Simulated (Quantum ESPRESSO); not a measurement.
# Carriers in Ca2SeO (invented, started as CuAu-ordered zincblende), part 6 of 7

Aim: where do the bands of Ca2SeO (invented, started as CuAu-ordered zincblende) have their extrema, how heavy are electrons and holes, and what Seebeck coefficient follows?

Quantum ESPRESSO 7.5; DFT PBEsol, scalar-relativistic, plane waves, GBRV ultrasoft pseudopotentials.

So far, gap on the ground-state mesh (eV): step 2 (a first look on a coarse mesh) 2.18; step 3 (relaxing the structure) 1.83. The relaxed cell has a = 4.569, c = 3.948 Å (conventional setting).

## 7. Effective masses

Central differences along 13 directions give the curvature at each extremum. Two step lengths are used, which the caption names.

bands.in

```
 &control
  verbosity = 'high'
    calculation='bands',
    prefix='x',
    outdir='./tmp',
    pseudo_dir='./pseudo',
 /
 &system
  nbnd = 26
    ibrav=0,
    nat=4,
    ntyp=3,
    ecutwfc=45.0,
    ecutrho=270.0,
    occupations='fixed',
 /
 &electrons
  diago_full_acc = .true.
  diago_thr_init = 1.0d-9
    conv_thr=1.0d-12,
    mixing_beta=0.7,
    electron_maxstep=100,
 /
ATOMIC_SPECIES
 O      15.9990  O.upf
 Se     78.9710  Se.upf
 Ca     40.0780  Ca.upf
CELL_PARAMETERS angstrom
     4.569272254    0.000000000    0.000000000
     0.000000000    4.569272254    0.000000000
     0.000000000    0.000000000    3.947501312
ATOMIC_POSITIONS crystal
 O      0.000000000   0.000000000   0.000000000
 Se     0.500000000   0.500000000   0.500000000
 Ca     0.000000000   0.500000000   0.000000000
 Ca     0.500000000   0.000000000   1.000000000
K_POINTS crystal
 159
   0.000000000  0.000000000  0.000000000 1
   0.005817778  0.000000000  0.000000000 1
   0.000000000  0.005817778  0.000000000 1
   0.000000000  0.000000000  0.005026115 1
   0.004113790  0.004113790  0.000000000 1
   0.004113790 -0.004113790  0.000000000 1
   0.004113790  0.000000000  0.003554000 1
   0.004113790  0.000000000 -0.003554000 1
      [... 151 more points cut here ...]
```

Started as:

```console
$ OMP_NUM_THREADS=1 mpirun -n 4 pw.x -nk 4 -in bands.in > bands.out
```

What it wrote:

```text
[banner, memory and clock lines left out]
Program PWSCF v.7.5

     Atomic positions and unit cell read from directory:
     ./tmp/x.save/

     Message from routine setup:
     using ibrav=0 with symmetry is DISCOURAGED, use correct ibrav instead

     G-vector sticks info

     bravais-lattice index     =            0
     lattice parameter (alat)  =       8.6347  a.u.
     unit-cell volume          =     556.1769 (a.u.)^3
     number of atoms/cell      =            4
     number of atomic types    =            3
     number of electrons       =        32.00
     number of Kohn-Sham states=           26
     kinetic-energy cutoff     =      45.0000  Ry
     charge density cutoff     =     270.0000  Ry
     Exchange-correlation= SLA  PW   PSX  PSC
                           (   1   4  10   8   0   0   0)

     celldm(1)=   8.634673  celldm(2)=   0.000000  celldm(3)=   0.000000
     celldm(4)=   0.000000  celldm(5)=   0.000000  celldm(6)=   0.000000

     crystal axes: (cart. coord. in units of alat)
               a(1) = (   1.000000   0.000000   0.000000 )
               a(2) = (   0.000000   1.000000   0.000000 )
               a(3) = (   0.000000   0.000000   0.863923 )

     reciprocal axes: (cart. coord. in units 2 pi/alat)
               b(1) = (  1.000000  0.000000  0.000000 )
               b(2) = (  0.000000  1.000000  0.000000 )
               b(3) = (  0.000000  0.000000  1.157510 )

     PseudoPot. # 1 for O  read from file:
     ./pseudo/O.upf
     Pseudo is Ultrasoft + core correction, Zval =  6.0
     Using radial grid of  737 points,  5 beta functions with:
                l(1) =   0
                l(2) =   0
                l(3) =   1
                l(4) =   1
                l(5) =   2
     Q(r) pseudized with  8 coefficients,  rinner =    0.900   0.900   0.900
                                                       0.900   0.900

     PseudoPot. # 2 for Se read from file:
     ./pseudo/Se.upf
     Pseudo is Ultrasoft + core correction, Zval =  6.0
     Using radial grid of  877 points,  6 beta functions with:
                l(1) =   0
                l(2) =   0
                l(3) =   1
                l(4) =   1
                l(5) =   2
                l(6) =   2
     Q(r) pseudized with  8 coefficients,  rinner =    1.300   1.300   1.300
                                                       1.300   1.300

     PseudoPot. # 3 for Ca read from file:
     ./pseudo/Ca.upf
     Pseudo is Ultrasoft + core correction, Zval = 10.0
     Using radial grid of  845 points,  6 beta functions with:
                l(1) =   0
                l(2) =   0
                l(3) =   1
                l(4) =   1
                l(5) =   2
                l(6) =   2
     Q(r) pseudized with  8 coefficients,  rinner =    1.500   1.500   1.500
                                                       1.500   1.500

     atomic species   valence    mass     pseudopotential
     O                 6.00    15.99900     O ( 1.00)
     Se                6.00    78.97100     Se( 1.00)
     Ca               10.00    40.07800     Ca( 1.00)

     16 Sym. Ops., with inversion, found

   Cartesian axes

     site n.     atom                  positions (alat units)
         1        O      tau(   1) = (   0.0000000   0.0000000   0.0000000  )
         2        Se     tau(   2) = (   0.5000000   0.5000000   0.4319617  )
         3        Ca     tau(   3) = (   0.0000000   0.5000000   0.0000000  )
         4        Ca     tau(   4) = (   0.5000000   0.0000000   0.8639234  )

   Crystallographic axes

     site n.     atom                  positions (cryst. coord.)
         1        O      tau(   1) = (  0.0000000  0.0000000  0.0000000  )
         2        Se     tau(   2) = (  0.5000000  0.5000000  0.5000000  )
         3        Ca     tau(   3) = (  0.0000000  0.5000000  0.0000000  )
         4        Ca     tau(   4) = (  0.5000000  0.0000000  1.0000000  )

     number of k points=   159
                       cart. coord. in units 2pi/alat
        k(    1) = (   0.0000000   0.0000000   0.0000000), wk =   0.0125786
        k(    2) = (   0.0058178   0.0000000   0.0000000), wk =   0.0125786
        k(    3) = (   0.0000000   0.0058178   0.0000000), wk =   0.0125786
        k(    4) = (   0.0000000   0.0000000   0.0058178), wk =   0.0125786
        k(    5) = (   0.0041138   0.0041138   0.0000000), wk =   0.0125786
        k(    6) = (   0.0041138  -0.0041138   0.0000000), wk =   0.0125786
        [...]

                       cryst. coord.
        k(    1) = (   0.0000000   0.0000000   0.0000000), wk =   0.0125786
        k(    2) = (   0.0058178   0.0000000   0.0000000), wk =   0.0125786
        k(    3) = (   0.0000000   0.0058178   0.0000000), wk =   0.0125786
        k(    4) = (   0.0000000   0.0000000   0.0050261), wk =   0.0125786
        k(    5) = (   0.0041138   0.0041138   0.0000000), wk =   0.0125786
        k(    6) = (   0.0041138  -0.0041138   0.0000000), wk =   0.0125786
        [...]

     Dense  grid:    41667 G-vectors     FFT dimensions: (  45,  45,  40)

     Smooth grid:    22707 G-vectors     FFT dimensions: (  40,  40,  32)

     Dynamical RAM for                 wfc:       1.12 MB

     Dynamical RAM for     wfc (w. buffer):       1.12 MB

     Dynamical RAM for           str. fact:       1.91 MB

     Dynamical RAM for           local pot:       0.00 MB

     Dynamical RAM for          nlocal pot:       2.90 MB

     Dynamical RAM for                qrad:       3.96 MB

     Dynamical RAM for          rho,v,vnew:       3.76 MB

     Dynamical RAM for           G-vectors:       2.56 MB

     Dynamical RAM for          h,s,v(r/c):       0.12 MB

     Dynamical RAM for          <psi|beta>:       0.03 MB

     Dynamical RAM for                 psi:       2.25 MB

     Dynamical RAM for                hpsi:       2.25 MB

     Dynamical RAM for                spsi:       2.25 MB

     Dynamical RAM for      wfcinit/wfcrot:       2.27 MB

     Dynamical RAM for           addusdens:      30.36 MB

     Check: negative core charge=   -0.000002

     The potential is recalculated from file :
     ./tmp/x.save/charge-density

     Starting wfcs are   28 randomized atomic wfcs

     Band Structure Calculation
     Davidson diagonalization with overlap

     Computing kpt #:     1  of    40 on this pool

     Computing kpt #:     2  of    40 on this pool

     Computing kpt #:     3  of    40 on this pool

     Computing kpt #:     4  of    40 on this pool

     Computing kpt #:     5  of    40 on this pool

     Computing kpt #:     6  of    40 on this pool

     Computing kpt #:     7  of    40 on this pool

     Computing kpt #:     8  of    40 on this pool

     Computing kpt #:     9  of    40 on this pool

     Computing kpt #:    10  of    40 on this pool

     Computing kpt #:    11  of    40 on this pool

     Computing kpt #:    12  of    40 on this pool

     Computing kpt #:    13  of    40 on this pool

     Computing kpt #:    14  of    40 on this pool

     Computing kpt #:    15  of    40 on this pool

     Computing kpt #:    16  of    40 on this pool

[...]
Computing kpt #:    33  of    40 on this pool

     Computing kpt #:    34  of    40 on this pool

     Computing kpt #:    35  of    40 on this pool

     Computing kpt #:    36  of    40 on this pool

     Computing kpt #:    37  of    40 on this pool

     Computing kpt #:    38  of    40 on this pool

     Computing kpt #:    39  of    40 on this pool

     Computing kpt #:    40  of    40 on this pool

     ethr =  1.00E-09,  avg # of iterations = 42.6

     End of band structure calculation

          k = 0.0000 0.0000 0.0000 (  2771 PWs)   bands (ev):

   -32.6417 -32.5293 -14.0132 -14.0132 -13.7907 -13.6720 -13.4891 -13.4891
    -9.0511  -5.5488   4.8373   4.8373   5.4087   6.0668   6.0668   6.2705
     8.0994   9.3598   9.4801   9.7757  10.6845  10.6845  13.1022  13.1022
    13.6329  13.6404

          k = 0.0058 0.0000 0.0000 (  2783 PWs)   bands (ev):

   -32.6417 -32.5293 -14.0132 -14.0132 -13.7907 -13.6720 -13.4892 -13.4891
    -9.0509  -5.5488   4.8368   4.8374   5.4087   6.0659   6.0665   6.2703
     8.0997   9.3603   9.4809   9.7762  10.6846  10.6851  13.1020  13.1025
    13.6329  13.6405

          k = 0.0000 0.0058 0.0000 (  2783 PWs)   bands (ev):

   -32.6417 -32.5293 -14.0132 -14.0132 -13.7907 -13.6720 -13.4892 -13.4891
    -9.0509  -5.5488   4.8368   4.8374   5.4087   6.0659   6.0665   6.2703
     8.0997   9.3603   9.4809   9.7762  10.6846  10.6851  13.1020  13.1025
    13.6329  13.6405

          k = 0.0000 0.0000 0.0058 (  2771 PWs)   bands (ev):

   -32.6417 -32.5293 -14.0132 -14.0132 -13.7907 -13.6720 -13.4891 -13.4891
    -9.0511  -5.5487   4.8373   4.8373   5.4076   6.0666   6.0666   6.2697
     8.1008   9.3598   9.4813   9.7761  10.6849  10.6849  13.1020  13.1020
    13.6329  13.6405

     [... levels at further points cut ...]
          k = 0.0336-0.5336-0.6123 (  2850 PWs)   bands (ev):

   -32.5856 -32.5739 -13.9331 -13.8662 -13.8382 -13.8280 -13.8065 -13.5935
    -8.4634  -5.1014   3.0725   3.8602   4.5422   4.7834   5.4355   6.0453
    10.5937  10.6400  10.7647  11.9215  12.0989  12.5105  12.8010  12.8367
    13.1393  14.1128

     XML data file, pseudopotentials, collected wavefunctions
```

Run time: 36 s. Hardware: 4 MPI ranks of Intel Xeon Platinum 8375C at 2.90GHz (Ice Lake), shared host; peak memory 0.09 GiB.

Numbers from this step:

```
gap                             : 1.829 eV
least direct gap at the extrema : 1.829 eV
```

Principal masses from central differences at 0.008 and 0.03 1/Å; none where several bands meet, where no mass tensor could be fitted or where the gap at the point is too small for a parabola; 0.04 and 0.08 1/Å away from Γ, extrapolated to zero step, since the plane-wave count jumps with k. Band extrema:

```
      band  point  k1    k2    k3  valleys in the zone  degeneracy  E - E_VBM (eV)  direct gap there (eV)  m1 (m_e)  m2 (m_e)  m3 (m_e)  DOS mass of one valley (m_e)  conductivity mass (m_e)  non-parabolicity (1/eV)
conduction      Γ   0     0     0                    1           1           1.829                  1.829     0.177     0.739     0.739                         0.459                    0.359                        -
   valence      Γ   0     0     0                    1           1               0                  1.829     0.295      1.05      1.05                         0.688                    0.567                        -
   valence      R   0  -0.5  -0.5                    2           1         -0.2022                  4.512     0.704      1.13       1.6                          1.09                     1.03                        -
```

Cartesian directions of the cell. Directional masses, by row:

```
      band  point  branch from the edge  offset from the edge (eV)  m along 100 (m_e)  m along 010 (m_e)  m along 001 (m_e)  m along 110 (m_e)  m along 101 (m_e)  m along 011 (m_e)  m along 111 (m_e)
conduction      Γ                     1                          0              0.739              0.739              0.177              0.738              0.286              0.286              0.359
   valence      Γ                     1                          0               1.05               1.05              0.295               1.05              0.461              0.461              0.566
   valence      R                     1                          0              0.704                1.6               1.13              0.978              0.869               1.33               1.03
```

Band alignment, in eV, zero at the valence-band maximum:

```
              energy (eV)
conduction Γ         1.83
   valence Γ         0.00
   valence R        -0.20
```

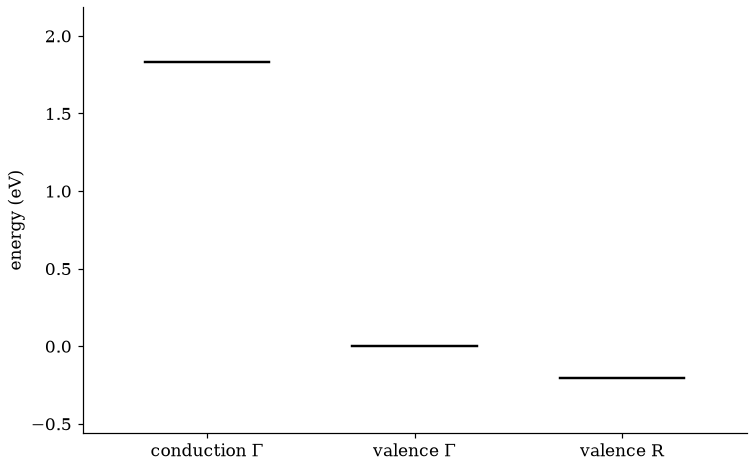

Band alignment.

The refined gap is 1.829 eV, within a few meV of the value on the ground-state mesh.

(Continued in part 7 of 7.)

[Launcher and loader lines and one remark on files are left out of these logs.]

[Logs are printed without paths, hosts, clocks, repeated set-up lines and the standing remarks that a program may print on its own settings, such as how far it seeks lower states.]

[Hosts, paths, dates, database ids (printed as entryN), source tags and the programs' standing remarks are cut or masked in the printed files.]
